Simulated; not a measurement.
**B₂As₂H: single-point calculation**

The run: single-point calculation of B₂As₂H (slab, 10 atoms in the cell). Method and program: DFT PBE+D3(BJ), scalar-relativistic, plane waves, PAW, no spin polarisation.

Figures and captions count atoms from 1; the log counts them from 0 in places.

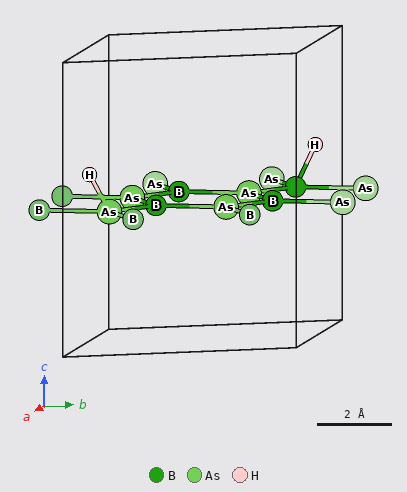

**Figure 1.** The input geometry (ball-and-stick view of the cell of the calculation, with the vacuum cut short, seen slightly off an axis; neighbours outside the cell are drawn fainter).

Key numbers:

| quantity | value |
| --- | --- |
| outcome | converged |
| electrons treated | 74 |
| free energy | −20074.7057 eV |
| work function, top face | 3.60 eV |
| work function, bottom face | 3.86 eV |
| Fermi energy | −1.275 eV |
| gap on the k-point mesh | 0.19 eV |
| work function (upper face) | 3.60 eV |
| largest force (length of the vector) | 4.933 eV/Å |
| hardware | 1 thread of Arm Neoverse V1, 24 GiB of memory available, shared host |
| wall time | 30 s |
| peak memory | 0.79 GiB |

Input file:
```yaml
crystal:
  lattice:
    - [6.7505164773, 1.0e-10, 0.0]
    - [-3.3752582387, 5.8461187579, 0.0]
    - [0.0, 0.0, 18.0]
  atoms:
    - { symbol: B, position: [0.1666666667, 0.3333333333, 0.2222222222] }
    - { symbol: B, position: [0.1666666667, 0.8333333333, 0.2222222222] }
    - { symbol: B, position: [0.6666666667, 0.3333333333, 0.2222222222] }
    - { symbol: B, position: [0.6666666667, 0.8333333333, 0.2222222222] }
    - { symbol: As, position: [0.3333333333, 0.1666666667, 0.2222222222] }
    - { symbol: As, position: [0.3333333333, 0.6666666667, 0.2222222222] }
    - { symbol: As, position: [0.8333333333, 0.1666666667, 0.2222222222] }
    - { symbol: As, position: [0.8333333333, 0.6666666667, 0.2222222222] }
    - { symbol: H, position: [0.9044237685, 0.0955762315, 0.2827777778] }
    - { symbol: H, position: [1.0955762315, -0.0955762315, 0.2827777778] }
basis:
  ecutwfc: 420
kpoints:
  mp_grid: { grid: [6, 6, 1] }
hamiltonian:
  xc: pbe
  dispersion: d3bj
scf:
  occupations: { method: gaussian, width: 0.05 }
output:
  forces: true
  eigenvalues: true
efield:
  axis: 3
  dipole_correction: true
  ramp_width: 0.04
```

Command:
```bash
dft run input.yaml --threads 1 --pin off --max-ram 3072MiB --backend cpu --events-out ev --progress --plain --runs-dir out
```

Output:
```
Engine: dft, aarch64-unknown-linux-gnu
Pseudopotentials: kind: paw
Pseudopotential: B, paw, valence charge 3, recommended cutoff 420 eV (normal), B.paw
Pseudopotential: As, paw, valence charge 15, recommended cutoff 420 eV (normal), As.paw
Pseudopotential: H, paw, valence charge 1, recommended cutoff 420 eV (normal), H.paw
Functional definition: PBE
  parameter kappa = 0.804
  parameter beta = 0.06672455060314922
  exchange = pbe_x(kappa = kappa, mu = beta*pi^2/3)
  correlation = pbe_c(beta = beta)
Crystal: 10 atoms, lattice volume = 710.358 Å³
Basis set: ecut = 420 eV, 13885 PW (Γ), exchange–correlation on 96×96×250 points (8 copies of the dense FFT grid, shifted against one another)
Bands: 47, of which v1, the nominal top of the filled ones, is band 37 counted from 1 (36 counted from 0)
Symmetry: 2 space group operations
Space group: Cm (ITA 8), of the structure as read, at distance tolerance 8.9e-5 Å
k-points: 13 of 36 (time reversal used)
Non-local potential: B, projectors of the file, l = 0: 2, l = 1: 2, l = 2: 1
Non-local potential: As, projectors of the file, l = 0: 2, l = 1: 2, l = 2: 3, l = 3: 1
Non-local potential: H, projectors of the file, l = 0: 2, l = 1: 1
PAW form: soft (Blöchl's): semilocal exchange-correlation on the pseudo side does not see the compensation charge
PAW one-centre angular grid: B, 110 points (default); XC on 64 Gauss nodes
PAW one-centre angular grid: As, 590 points (default); XC on 64 Gauss nodes
PAW one-centre angular grid: H, 110 points (default); XC on 64 Gauss nodes
Initial density: superposition of atomic densities (neutral atoms: chi_scale 0, normalization atom), corrected by the library's trained network
Initial wavefunctions: pseudopotential atomic-orbital guess
Functional: x = pbe(κ = 0.804, μ = 0.2195149727645171), c = pbe(β = 0.06672455060314922)
SCF iter   1: F=—  HF=-20074.726178 eV  |F-HF|=—  |Δ(HF+E_count)|=         —  Δρ=3.94e-3  dr2=1.44e-1  ethr=1.77e-3  p=0.025 e·Å  D=6.40e-3 V/Å  ΔV_dip=-0.12 eV  dr2_dipole=5.16e-4  V_vac-E_F(+/−)=3.88/4.00 eV  ⟨swp⟩=7.8  Hψ=2649  notcnv=0  defer=9
efield: sawtooth ramp at fractional position 0.7325 (placed from the atoms, in the widest stretch of the axis that holds none; the zero of the levels goes with the place), width 0.0400; the density the first Hamiltonian is built on has a dipole p = 0.025 e·Å; the dipole correction subtracts the counter field D = 6.40e-3 V/Å, which shifts the + side's vacuum level by -0.12 eV against the − side's; the planar-averaged density in the ramp window peaks in size at 2.0e-5 e/Å³
preconditioner: auto → Resta (q_TF=auto, 1.871 Å⁻¹)  ε∞=1.7  [insulator: Δε(μ)=0.179 eV  Ē_g=9.924 eV  σ=0.050 eV  W_gap=0.99  n_scr=70 (ndim 8)  ℏωp=8.1 eV  f_vac=0.753  D(μ)=0.10/eV (n_scr^D=0)  ε∞_Penn≈1.7  vacuum switching on, ρ_ref=7.1e-3 e/Å³]
SCF iter   2: F=—  HF=-20074.705802 eV  |F-HF|=—  |Δ(HF+E_count)|=   2.04e-2  Δρ=1.63e-3  dr2=2.24e-2  ethr=1.95e-4  p=0.047 e·Å  D=1.19e-2 V/Å  ΔV_dip=-0.21 eV  dr2_dipole=1.29e-9  V_vac-E_F(+/−)=3.73/3.94 eV  ⟨swp⟩=3.0  Hψ=1037  notcnv=0  defer=48
SCF iter   3: F=—  HF=-20074.705746 eV  |F-HF|=—  |Δ(HF+E_count)|=   5.56e-5  Δρ=7.70e-4  dr2=6.56e-3  ethr=3.03e-5  p=0.048 e·Å  D=1.22e-2 V/Å  ΔV_dip=-0.22 eV  dr2_dipole=4.70e-5  V_vac-E_F(+/−)=3.68/3.90 eV  ⟨swp⟩=2.1  Hψ=818  notcnv=0  defer=48
SCF iter   4: F=—  HF=-20074.705673 eV  |F-HF|=—  |Δ(HF+E_count)|=   7.36e-5  Δρ=2.19e-4  dr2=5.44e-4  ethr=8.86e-6  p=0.055 e·Å  D=1.41e-2 V/Å  ΔV_dip=-0.25 eV  dr2_dipole=2.06e-6  V_vac-E_F(+/−)=3.62/3.88 eV  ⟨swp⟩=2.0  Hψ=744  notcnv=0  defer=48
SCF iter   5: F=—  HF=-20074.705748 eV  |F-HF|=—  |Δ(HF+E_count)|=   7.54e-5  Δρ=6.76e-5  dr2=5.99e-5  ethr=7.35e-7  p=0.055 e·Å  D=1.40e-2 V/Å  ΔV_dip=-0.25 eV  dr2_dipole=7.82e-7  V_vac-E_F(+/−)=3.61/3.86 eV  ⟨swp⟩=2.0  Hψ=774  notcnv=0  defer=48
SCF iter   6: F=—  HF=-20074.705660 eV  |F-HF|=—  |Δ(HF+E_count)|=   8.79e-5  Δρ=2.95e-5  dr2=1.24e-5  ethr=8.09e-8  p=0.056 e·Å  D=1.42e-2 V/Å  ΔV_dip=-0.26 eV  dr2_dipole=6.12e-8  V_vac-E_F(+/−)=3.60/3.86 eV  ⟨swp⟩=2.0  Hψ=888  notcnv=0  defer=48
SCF iter   7: F=—  HF=-20074.705661 eV  |F-HF|=—  |Δ(HF+E_count)|=   5.52e-7  Δρ=1.12e-5  dr2=7.91e-7  ethr=1.67e-8  p=0.056 e·Å  D=1.42e-2 V/Å  ΔV_dip=-0.26 eV  dr2_dipole=3.94e-11  V_vac-E_F(+/−)=3.60/3.86 eV  ⟨swp⟩=2.0  Hψ=720  notcnv=0  defer=48
SCF iter   8: F=-20074.705662 eV  HF=-20074.705662 eV  |F-HF|=1.36e-7  |Δ(HF+E_count)|=   1.03e-6  Δρ=3.68e-6  dr2=8.11e-8  ethr=1.35e-10  p=0.056 e·Å  D=1.42e-2 V/Å  ΔV_dip=-0.26 eV  dr2_dipole=1.12e-9  V_vac-E_F(+/−)=3.60/3.86 eV  ⟨swp⟩=14.8  Hψ=3416  notcnv=0
SCF 1 converged in 8 iterations: F = -20074.705662 eV  dr2 = 8.11e-8
  greatest PAW one-centre occupation: 0.999 electrons in one spin orbital (limit 2), on the As atom at site 4 (counted from 0), in its partial waves of l = 2
```

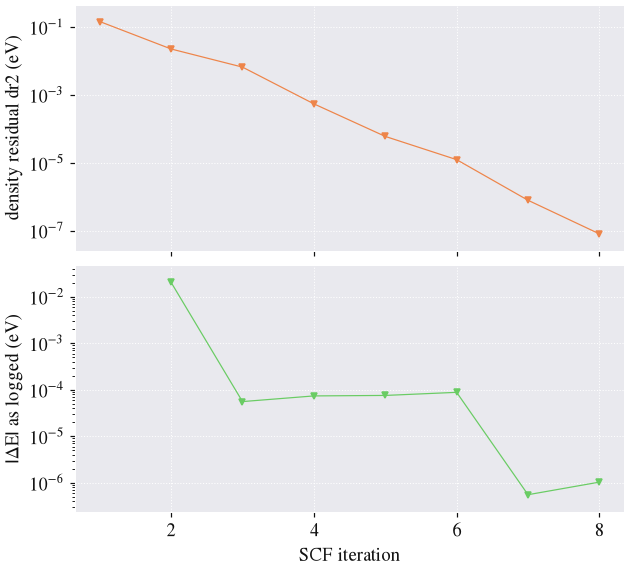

**Figure 2.** Convergence of the self-consistent field: density residual dr2 and size of the energy change against the SCF iteration. The residual falls at every step.

```
SCF converged after 8 iterations
Free energy (F): -20074.705662 eV
Harris-Foulkes:  -20074.705662 eV  (|F-HF|=1.36e-7)
Internal energy: -20074.705575 eV  (E = F + TS)
E sigma→0 (E₀):  -20074.705619 eV
Entropy (-TS):   -0.000087 eV (-0.009 meV/atom)
Fermi energy:    -1.275344 eV
Dipole field:    D = 0.014209 V/Å  (p = 0.055781 e·Å, saw-weighted, corrected)
Work function:   Φ+ = 3.6031 eV   Φ− = 3.8589 eV
Levels:          The Fermi level and band energies are counted from a zero that moves with the ramp; work functions are not
--- Per-component energies (eV) ---
  E_band       = -1811.213081
  E_kinetic    = 634.528419
  E_local      = -37448.350427  (includes V_loc(G=0)·N_el)
  E_nonlocal   = -2626.856831
  E_hartree    = 18605.148792
  E_xc         = -459.847723
  E_vxc        = -488.263623  (∫ρ·V_xc dr)
  E_paw        = -7662.181749  (= ΣΔE_a)
  E_vpaw       = 906.889188  (= ΣTr[D̂ρ^β])
  E_aug_tail   = -0.002424  (compensation charges beyond the density's cutoff)
  E_efield     = 0.000396  (sawtooth field / dipole correction)
  E_vefield    = 0.542876  (∫n·V_field dr)
  E_ewald      = 8884.042763
  E_disp       = -1.186791  (pairwise vdW)
  E_smearing   = -0.000087  (= −TS)
  E_closure    = -0.000000  (closes the sum)
  Σ components = -20074.705662   (vs F -20074.705662, Δ=0.00e0)
--- Forces (eV/Å), atoms counted from 1 ---
  atom   1  B      1.34109480     0.95448731    -0.83982574
  atom   2  B     -1.18186403     0.68234952     1.52966874
  atom   3  B     -0.91914310     0.53066752     0.28516759
  atom   4  B     -0.15606286    -1.63866582    -0.83982574
  atom   5  As     0.42485099     1.73327406    -1.10879640
  atom   6  As     0.85708877    -0.49484043     0.01507684
  atom   7  As    -1.83319907     1.05839798    -3.16046005
  atom   8  As    -1.28863387    -1.23456878    -1.10879640
  atom   9  H      1.32012261    -0.76217315     4.69173362
  atom  10  H      1.43578136    -0.82894876     0.53599656
  max |Σ_I F_I| component: 6.10e-5 eV/Å
--- Band table (eV; the first three rows and the last of 13) ---
  k-point 0: bands = ["-38.5277", "-38.4575", "-38.4572", "-38.4121", "-38.4092", "-37.9259", "-37.9203", "-37.9194", "-37.9162", "-37.9143", "-37.9088", "-37.8634", "-37.8605", "-37.8571", "-37.8556", "-37.7448", "-37.7444", "-37.7280", "-37.7054", "-37.7014", "-16.8804", "-15.0036", "-13.8764", "-13.8319", "-11.5634", "-10.8507", "-10.7448", "-7.7109", "-7.2093", "-6.1673", "-5.9457", "-5.1437", "-4.2848", "-4.0339", "-3.5246", "-3.3746", "-2.9127", "-1.1447", "-1.0611", "-0.2413", "-0.0464", "0.0695", "0.7311", "0.9603", "1.7473", "2.1890", "2.3554"]
  k-point 1: bands = ["-38.5277", "-38.4575", "-38.4572", "-38.4121", "-38.4092", "-37.9252", "-37.9201", "-37.9195", "-37.9164", "-37.9142", "-37.9094", "-37.8632", "-37.8607", "-37.8570", "-37.8557", "-37.7448", "-37.7444", "-37.7280", "-37.7054", "-37.7014", "-16.8044", "-15.0826", "-14.1710", "-13.8568", "-11.2297", "-10.6958", "-10.3634", "-7.7500", "-7.3008", "-6.4938", "-6.1360", "-5.2857", "-4.6747", "-4.4022", "-3.9456", "-3.4474", "-2.4098", "-1.0312", "-0.7025", "0.0360", "0.3504", "0.5879", "0.9942", "1.1990", "1.7660", "2.3064", "2.6626"]
  k-point 2: bands = ["-38.5277", "-38.4575", "-38.4572", "-38.4121", "-38.4092", "-37.9234", "-37.9199", "-37.9195", "-37.9171", "-37.9136", "-37.9110", "-37.8627", "-37.8612", "-37.8568", "-37.8559", "-37.7449", "-37.7445", "-37.7280", "-37.7054", "-37.7014", "-16.6065", "-15.3314", "-14.5281", "-13.9467", "-10.6149", "-10.3209", "-9.3940", "-8.0573", "-7.6894", "-6.8481", "-6.4964", "-5.8840", "-5.2742", "-4.8967", "-4.3913", "-3.6095", "-1.6919", "-0.7606", "0.1032", "0.2833", "1.0540", "1.1841", "1.6603", "1.8752", "2.0839", "2.6584", "2.8856"]
  k-point 12: bands = ["-38.5277", "-38.4575", "-38.4572", "-38.4121", "-38.4091", "-37.9259", "-37.9202", "-37.9194", "-37.9160", "-37.9142", "-37.9087", "-37.8634", "-37.8605", "-37.8570", "-37.8554", "-37.7449", "-37.7447", "-37.7281", "-37.7054", "-37.7014", "-16.3914", "-15.7693", "-14.3212", "-14.0194", "-10.8492", "-9.8461", "-8.9418", "-7.6821", "-7.5993", "-7.5414", "-6.6422", "-6.2303", "-5.3349", "-5.2063", "-4.2677", "-3.7064", "-2.3800", "-0.5223", "-0.4341", "0.5175", "1.5426", "1.9393", "2.0443", "2.2128", "3.0370", "3.1548", "3.2846"]
```

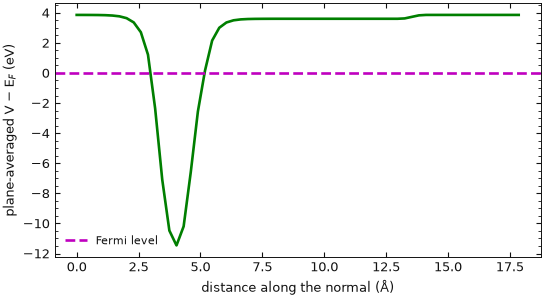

**Figure 3.** Plane average of the electrostatic potential energy of an electron across the cell, from the Fermi level. The vacuum level lies 3.60 eV above the Fermi level on the upper side and 3.86 eV on the lower.

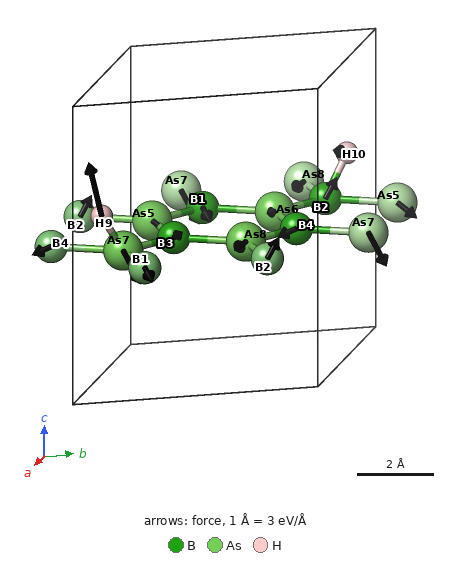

**Figure 4.** Forces on the atoms as black arrows (ball-and-stick view of the cell of the calculation, with the vacuum cut short, seen slightly off an axis; neighbours outside the cell are drawn fainter; atoms are numbered from 1 in the order of the input). The largest act on H9 (4.93 eV/Å); As7 (3.80 eV/Å); As5, As8 (2.10 eV/Å); B2 (2.05 eV/Å), among others. The geometry is not a stationary point of this energy.
